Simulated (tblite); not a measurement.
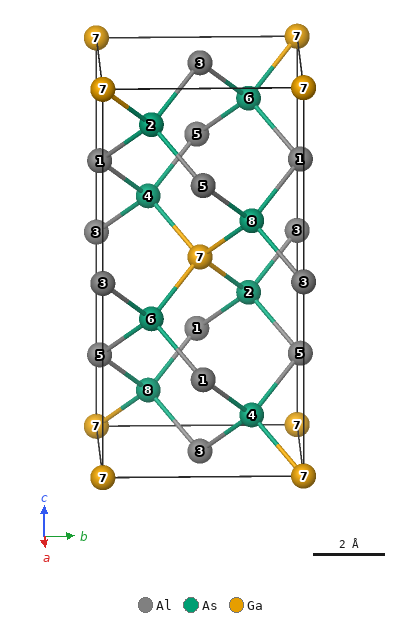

**Figure 1.** The structure (ball-and-stick view of the cell 2 times as large as that of the calculation, set on its symmetry axes, seen at an oblique angle; atoms are numbered from 1 in the order of the input). An atom can appear more than once, as a periodic image. Near neighbours in the periodic cell (some may lie outside the picture): Al has 4 As at 2.46 Å; As has 3 Al at 2.46 Å and 1 Ga at 2.46 Å; Ga has 4 As at 2.46 Å.

**Single-point calculation, with input and output: Al$_{3}$GaAs$_{4}$**

- system: Al$_{3}$GaAs$_{4}$ (8 atoms in the cell)
- method: GFN2-xTB tight binding on a periodic cluster of cells at the zone centre (tblite 0.8.0)

The structure was built on a prototype by a generator; it need not be a known phase. The run did not end well. The geometry comes from this level: r2SCAN.

### The program's output
```
------------------------------------------------------------
  cycle        total energy    energy error   density error
------------------------------------------------------------
      1     -106.6975142432  -1.0728331E+02   3.6471048E-01
      2     -110.3472660823  -3.6497518E+00   2.5467370E-01
      3     -111.2416902981  -8.9442422E-01   1.2078720E-01
      4     -111.1922753349   4.9414963E-02   7.8503427E-02
      5     -111.4957937593  -3.0351842E-01   5.1470372E-02
      6     -111.5075864788  -1.1792720E-02   4.0674697E-02
      7     -111.4852765161   2.2309963E-02   2.4918882E-02
      8     -111.5023668296  -1.7090313E-02   1.6584279E-02
      9     -111.5112903150  -8.9234854E-03   1.0091986E-02
     10     -111.5138657483  -2.5754333E-03   6.9619086E-03
     11     -111.5162925002  -2.4267519E-03   4.5144980E-03
     12     -111.5169037854  -6.1128517E-04   2.4526952E-03
     13     -111.5169675340  -6.3748681E-05   2.3685442E-03
     14     -111.5169277120   3.9822093E-05   2.8689315E-03
     15     -111.5172060050  -2.7829307E-04   1.7200647E-03
     16     -111.5173032523  -9.7247283E-05   1.2285813E-03
     17     -111.5174218753  -1.1862300E-04   9.1726672E-04
     18     -111.5175041300  -8.2254660E-05   8.7418104E-04
     19     -111.5174638971   4.0232845E-05   9.2083888E-04
     20     -111.5174006766   6.3220535E-05   1.0690961E-03
     21     -111.5174013374  -6.6086110E-07   1.0671140E-03
     22     -111.5173821058   1.9231630E-05   1.1257230E-03
     23     -111.5173967869  -1.4681078E-05   1.0841146E-03
     24     -111.5174030847  -6.2977920E-06   1.0692057E-03
     25     -111.5174162631  -1.3178436E-05   1.0386604E-03
     26     -111.5174986579  -8.2394794E-05   9.2883976E-04
     27     -111.5176439164  -1.4525851E-04   1.0929956E-03
     28     -111.5188821276  -1.2382112E-03   4.2452479E-03
     29     -111.5182598292   6.2229838E-04   2.8184457E-03
     30     -111.5179020745   3.5775476E-04   1.8257099E-03
     31     -111.5177505960   1.5147845E-04   1.3724424E-03
     32     -111.5176433664   1.0722962E-04   1.0857663E-03
     33     -111.5175857236   5.7642838E-05   9.7418288E-04
     34     -111.5175288477   5.6875832E-05   9.3315537E-04
     35     -111.5174655831   6.3264638E-05   9.8884620E-04
     36     -111.5174048649   6.0718193E-05   1.1316727E-03
     37     -111.5174059062  -1.0413264E-06   1.1286255E-03
     38     -111.5174359086  -3.0002375E-05   1.0464424E-03
     39     -111.5174338848   2.0238379E-06   1.0505900E-03
     40     -111.5174477229  -1.3838166E-05   1.0185520E-03
     41     -111.5175081189  -6.0395947E-05   9.3148043E-04
     42     -111.5175542117  -4.6092796E-05   9.3154890E-04
     43     -111.5175136622   4.0549434E-05   9.2471137E-04
     44     -111.5175771949  -6.3532663E-05   9.4807293E-04
     45     -111.5177046765  -1.2748160E-04   1.2269309E-03
     46     -111.5178564046  -1.5172808E-04   1.6821266E-03
     47     -111.5180382840  -1.8187943E-04   2.2224019E-03
     48     -111.5182889755  -2.5069148E-04   2.9039892E-03
     49     -111.5186750131  -3.8603764E-04   3.8281758E-03
     50     -111.5194201996  -7.4518650E-04   5.3281025E-03
     51     -111.5217171387  -2.2969391E-03   8.8065614E-03
     52     -111.5435289386  -2.1811800E-02   2.5269487E-02
     53     -123.1573068778  -1.1613778E+01   5.0062771E-01
     54     -1307.477331505  -1.1843200E+03   5.7380245E+00
     55     -111.3340252008   1.1961433E+03   1.4265774E-01
     56     -1260.202300772  -1.1488683E+03   6.2710573E+00
     57     -1385.123895955  -1.2492160E+02   1.5505182E+01
     58     -1249.566857861   1.3555704E+02   2.6894194E+01
     59     -1158.102759668   9.1464098E+01   4.0139986E+01
     60     -1142.337267576   1.5765492E+01   4.3700307E+01
     61     -1090.478176394   5.1859091E+01   6.6374628E+01
     62     -1164.978586392  -7.4500410E+01   3.9241847E+01
     63     -1006.720651657   1.5825793E+02   1.8601937E+02
     64     -1001.863884241   4.8567674E+00   2.5342548E+02
     65     -991.8422962827   1.0021588E+01   4.3649420E+02
     66     -986.5132978020   5.3289985E+00   7.5269636E+02
     67     -983.6123520295   2.9009458E+00   1.2825287E+03
     68     -982.3210434985   1.2913085E+00   1.9591942E+03
     69     -981.6236521309   6.9739137E-01   2.7576647E+03
     70     -981.3880188221   2.3563331E-01   3.5288756E+03
     71     -981.5968385867  -2.0881976E-01   4.1441093E+03
     72     -982.5986000528  -1.0017615E+00   4.4590970E+03
     73     -983.1483128842  -5.4971283E-01   4.4633893E+03
     74     -983.4601260499  -3.1181317E-01   4.3121161E+03
     75     -979.6812942426   3.7788318E+00   3.3335504E+03
     76     -979.3412111779   3.4008306E-01   2.7098606E+03
     77     -979.7917794160  -4.5056824E-01   2.5294269E+03
     78     -984.1519627765  -4.3601834E+00   4.4202202E+03
     79     -984.6247153693  -4.7275259E-01   8.0472210E+03
     80     -983.9009235756   7.2379179E-01   1.4847774E+04
     81     -983.8343177312   6.6605844E-02   2.5390314E+04
     82     -983.7279332591   1.0638447E-01   4.1801424E+04
     83     -983.6877303705   4.0202889E-02   6.5763691E+04
     84     -983.6289572481   5.8773122E-02   9.9775116E+04
     85     -983.5902312661   3.8725982E-02   1.4576298E+05
     86     -983.5415614916   4.8669774E-02   2.0596126E+05
     87     -983.4946093917   4.6952100E-02   2.8176339E+05
     88     -983.4382202785   5.6389113E-02   3.7426730E+05
     89     -983.3751889088   6.3031370E-02   4.8351315E+05
     90     -983.2994118012   7.5777108E-02   6.0892992E+05
     91     -983.2103883522   8.9023449E-02   7.4898497E+05
     92     -983.1052873769   1.0510098E-01   9.0161346E+05
     93     -982.9865173976   1.1876998E-01   1.0641238E+06
     94     -982.8589177647   1.2759963E-01   1.2334961E+06
     95     -982.7311737261   1.2774404E-01   1.4062666E+06
     96     -982.6112085785   1.1996515E-01   1.5785280E+06
     97     -982.5048931816   1.0631540E-01   1.7456189E+06
     98     -982.4151153411   8.9777840E-02   1.9018438E+06
     99     -982.3430999424   7.2015399E-02   2.0400711E+06
    100     -982.2894233527   5.3676590E-02   2.1514444E+06
    101     -982.2553179909   3.4105362E-02   2.2252050E+06
    102     -982.2442458459   1.1072145E-02   2.2487708E+06
    103     -982.2654097071  -2.1163861E-02   2.2081092E+06
    104     -982.3442028271  -7.8793120E-02   2.0884533E+06
    105     -982.5638050811  -2.1960225E-01   1.8753561E+06
    106     -983.1789044763  -6.1509940E-01   1.5560143E+06
    107     -983.9316402969  -7.5273582E-01   1.1207668E+06
    108     -983.1209623760   8.1067792E-01   5.6481653E+05
    109     -1036.830960362  -5.3709998E+01   1.1425487E+05
    110     -981.5222669571   5.5308693E+01   8.9993517E+05
    111     -980.8985016648   6.2376529E-01   1.7886351E+06
    112     -981.0294415861  -1.3093992E-01   2.7473875E+06
    113     -981.0750728479  -4.5631262E-02   3.7542902E+06
    114     -981.1941129458  -1.1904010E-01   4.7622705E+06
    115     -982.5296384749  -1.3355255E+00   5.7159002E+06
    116     -983.2073220856  -6.7768361E-01   6.5169623E+06
    117     -985.8626859974  -2.6553639E+00   7.0085473E+06
    118     -986.0689990705  -2.0631307E-01   7.0647022E+06
    119     -982.8174054088   3.2515937E+00   7.0660721E+06
    120     -981.2943435608   1.5230618E+00   7.5771884E+06
    121     -981.2425498296   5.1793731E-02   8.1195209E+06
    122     -981.2728257534  -3.0275924E-02   8.5295616E+06
    123     -981.2882452147  -1.5419461E-02   8.7811826E+06
    124     -981.2912702295  -3.0250148E-03   8.8741894E+06
    125     -981.2900670506   1.2031789E-03   8.8168990E+06
    126     -981.2870192540   3.0477966E-03   8.6235928E+06
    127     -981.2823936437   4.6256103E-03   8.3141449E+06
    128     -981.2767612496   5.6323941E-03   7.9096328E+06
    129     -981.2696707540   7.0904956E-03   7.4345563E+06
    130     -981.2620201313   7.6506227E-03   6.9103288E+06
    131     -981.2529835326   9.0365987E-03   6.3601340E+06
    132     -981.2438521416   9.1313910E-03   5.8008947E+06
    133     -981.2333940650   1.0458077E-02   5.2506344E+06
    134     -981.2232490303   1.0145035E-02   4.7196302E+06
    135     -981.2118107034   1.1438327E-02   4.2194454E+06
    136     -981.2010664468   1.0744257E-02   3.7538687E+06
    137     -981.1890404135   1.2026033E-02   3.3287497E+06
    138     -981.1781710123   1.0869401E-02   2.9428987E+06
    139     -981.1660384161   1.2132596E-02   2.5982257E+06
    140     -981.1556950211   1.0343395E-02   2.2904865E+06
    141     -981.1441232701   1.1571751E-02   2.0195203E+06
    142     -981.1351450720   8.9781981E-03   1.7797257E+06
    143     -981.1249510561   1.0194016E-02   1.5703039E+06
    144     -981.1182783708   6.6726854E-03   1.3854707E+06
    145     -981.1103274427   7.9509281E-03   1.2246500E+06
    146     -981.1069384662   3.3889765E-03   1.0825053E+06
    147     -981.1021177572   4.8207090E-03   9.5906396E+05
    148     -981.1030880476  -9.7029039E-04   8.4965048E+05
    149     -981.1024193678   6.6867974E-04   7.5496067E+05
    150     -981.1091004229  -6.6810551E-03   6.7094311E+05
------------------------------------------------------------

 total:                                  17.609 sec
tblite.exceptions.TBLiteRuntimeError: SCF not converged in 150 cycles
```

This output came from the following input.

### Input file
```python
import json
from ase import Atoms
from ase.build import make_supercell
from ase.units import Bohr, GPa, Hartree
from tblite.interface import Calculator

atoms = Atoms(['Al', 'As', 'Al', 'As', 'Al', 'As', 'Ga', 'As'],
              cell=[[-2.83800254, 2.83800254, 5.67604194], [2.83800254, -2.83800254, 5.67604194], [2.83800254, 2.83800254, -5.67604194]],
              scaled_positions=[[0.75, 0.25, 0.5], [0.124942386, 0.624653785, 0.0], [0.5, 0.5, 0.0], [0.875057614, 0.875057614, 0.4997114], [0.25, 0.75, 0.5], [0.624653785, 0.124942386, 0.0], [0.0, 0.0, 0.0], [0.375346215, 0.375346215, 0.5002886]],
              pbc=True)
cluster = make_supercell(atoms, [[0, 2, 2], [2, 0, 2], [1, 1, 0]])
calc = Calculator('GFN2-xTB', cluster.numbers, cluster.positions / Bohr, lattice=cluster.cell[:] / Bohr, periodic=cluster.pbc)
calc.set('temperature', 0.02 / Hartree)
calc.set('max-iter', 150)
res = calc.singlepoint()
levels = res.get('orbital-energies') * Hartree
nv = round(res.get('orbital-occupations').sum() / 2)
cells = len(cluster) // len(atoms)
out = {'energy_per_cell': res.get('energy') * Hartree / cells, 'homo': levels[nv - 1], 'lumo': levels[nv],
       'stress': (-res.get('virial') * Hartree / cluster.get_volume() / GPa).tolist(), 'charges': res.get('charges')[:len(atoms)].tolist(), 'electrons': 2 * nv / cells}
json.dump(out, open('results.json', 'w'))
for key, value in out.items():
    print(key, value)
```

Command:
```bash
python run.py
```

### What the run reported

- outcome: not converged
- space group (tolerance 0.01 Å): I-42m (121)
- hardware: 1 thread of Arm Neoverse V2, 24 GiB of memory available, shared host
- wall time: 18 s
- peak memory: 0.14 GiB

The run did not converge. Its last values are not results.
